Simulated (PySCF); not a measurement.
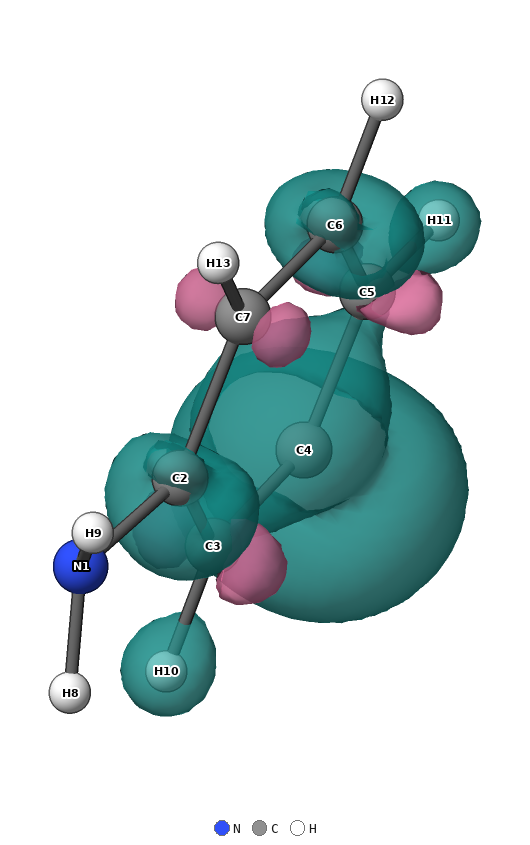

Figure 1: C6H6N (SMILES Nc1c[c]ccc1) (doublet). Isosurfaces of the spin density (α minus β) at +0.02 (teal) and −0.02 e/Å³ (pink), seen at an oblique angle.

Geometry: GFN2-xTB.

Method: UKS B3LYP, pcH-1 on C H N, non-relativistic, mean-field spin-orbit, GIAO in PySCF 2.14.0, density-fitted response routines.

```xyz
13

N     2.1591    0.1956    0.1876
C     0.8037   -0.0275    0.0467
C     0.3154   -1.3288   -0.1595
C    -1.0310   -1.5020   -0.2182
C    -1.9638   -0.5132   -0.0994
C    -1.4759    0.7778    0.0986
C    -0.1173    1.0130    0.1703
H     2.7686   -0.5162   -0.1818
H     2.4752    1.1388    0.0260
H     1.0093   -2.1508   -0.2622
H    -3.0238   -0.7041   -0.1527
H    -2.1713    1.5994    0.1972
H     0.2474    2.0184    0.3298
```

Q: Describe the spin distribution.

A: The unpaired spin (1 electron) lies mostly on C4 (about 0.8), in electrons by Hirshfeld's partition.

The PySCF run behind this (13 atoms in its input) took 20 s (wall time) on one thread of AMD EPYC 9R45, with a peak memory of 0.86 GiB. The host was shared with other jobs.
